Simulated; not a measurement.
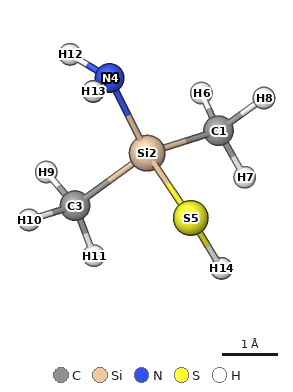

This is the input geometry for a relaxation of C₂H₉NSSi (coarse preliminary run). A ball-and-stick model, seen at a tilt.

The start comes from a force field.

Computed with an electronic-structure code, RKS PBE-D4/def2-SVP.

Input
```yaml
crystal:
  periodic: [false, false, false]
  atoms:
    - {symbol: C, position_ang: [-1.688400, 0.234600, 0.000700]}
    - {symbol: Si, position_ang: [0.094200, 0.230200, -0.181500]}
    - {symbol: C, position_ang: [0.821000, -1.215900, 0.663200]}
    - {symbol: N, position_ang: [0.876800, 1.691600, 0.354200]}
    - {symbol: S, position_ang: [0.624500, 0.142700, -2.266800]}
    - {symbol: H, position_ang: [-2.035700, 0.375200, 1.037700]}
    - {symbol: H, position_ang: [-2.170300, -0.625900, -0.410600]}
    - {symbol: H, position_ang: [-2.131300, 1.150400, -0.548800]}
    - {symbol: H, position_ang: [0.649800, -1.175700, 1.793700]}
    - {symbol: H, position_ang: [1.943300, -1.236700, 0.575400]}
    - {symbol: H, position_ang: [0.447200, -2.160000, 0.308300]}
    - {symbol: H, position_ang: [1.023300, 1.651700, 1.370100]}
    - {symbol: H, position_ang: [1.646200, 1.841200, -0.129400]}
    - {symbol: H, position_ang: [-0.113500, -0.932500, -2.537400]}
basis:
  gaussian: {orbitals: def2-SVP}
hamiltonian: {xc: pbe, dispersion: d4}
relax: {f_tol: 0.03, max_steps: 200}
```

Run as
```bash
dft run in.yaml --threads 4 --pin off --events-out ev --progress --plain --max-ram 10444MiB
```

Q: What does the optimiser find from here?

A: H12 moves most after the best rigid fit: 0.84 Å. Largest moves by element: H 0.84 Å, C 0.19 Å, S 0.14 Å, N 0.09 Å, Si 0.05 Å. Among the contacts that change: N4–H13 0.921 → 1.022 Å, C1–Si2 1.792 → 1.883 Å, Si2–C3 1.826 → 1.893 Å, C1–H8 1.156 → 1.108 Å. Among the angles between lasting bonds that change: Si2–N4–H12 109.6° → 119.7°, Si2–N4–H13 110.5° → 120.5°, C1–Si2–N4 114.4° → 106.7°. Among other motions, groups turn about Si2–N4 by about 40°, Si2–S5 by about 40°. After 9 geometry steps the energy has fallen by 16.4 kcal/mol. Largest force component: 5.5 eV/Å at the start, 0.022 eV/Å at the end.

Step by step:

```json
{"step": "0", "E − E(0), kcal/mol": "0.00", "largest force component, eV/Å": "5.5069"}
{"step": "1", "E − E(0), kcal/mol": "-12.65", "largest force component, eV/Å": "1.0503"}
{"step": "2", "E − E(0), kcal/mol": "-14.63", "largest force component, eV/Å": "0.3532"}
{"step": "3", "E − E(0), kcal/mol": "-15.02", "largest force component, eV/Å": "0.2503"}
{"step": "4", "E − E(0), kcal/mol": "-15.25", "largest force component, eV/Å": "0.6431"}
{"step": "5", "E − E(0), kcal/mol": "-15.95", "largest force component, eV/Å": "0.2958"}
{"step": "6", "E − E(0), kcal/mol": "-15.97", "largest force component, eV/Å": "0.2449"}
{"step": "7", "E − E(0), kcal/mol": "-16.37", "largest force component, eV/Å": "0.0526"}
{"step": "8", "E − E(0), kcal/mol": "-16.39", "largest force component, eV/Å": "0.0387"}
{"step": "9", "E − E(0), kcal/mol": "-16.40", "largest force component, eV/Å": "0.0218"}
```

Final geometry:

```xyz
14

C    -1.7239    0.3553    0.1450
Si    0.1167    0.2158   -0.2295
C     0.8122   -1.3629    0.5499
N     0.8432    1.7159    0.2720
S     0.5290    0.1319   -2.3678
H    -1.9087    0.4209    1.2384
H    -2.2682   -0.5322   -0.2360
H    -2.1548    1.2546   -0.3383
H     0.6714   -1.3380    1.6510
H     1.8964   -1.4696    0.3433
H     0.2990   -2.2688    0.1648
H     0.4710    2.2121    1.0841
H     1.8491    1.8652    0.1705
H     0.5547   -1.2293   -2.4185
```

The end point in the same view:

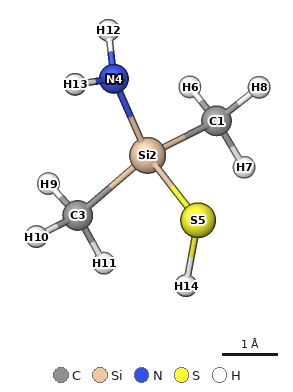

Time and hardware: the run behind this (14 atoms in its input) took 17 s on 4 threads of Arm Neoverse V1. The host was shared, so the time is rough. The program was a development build.
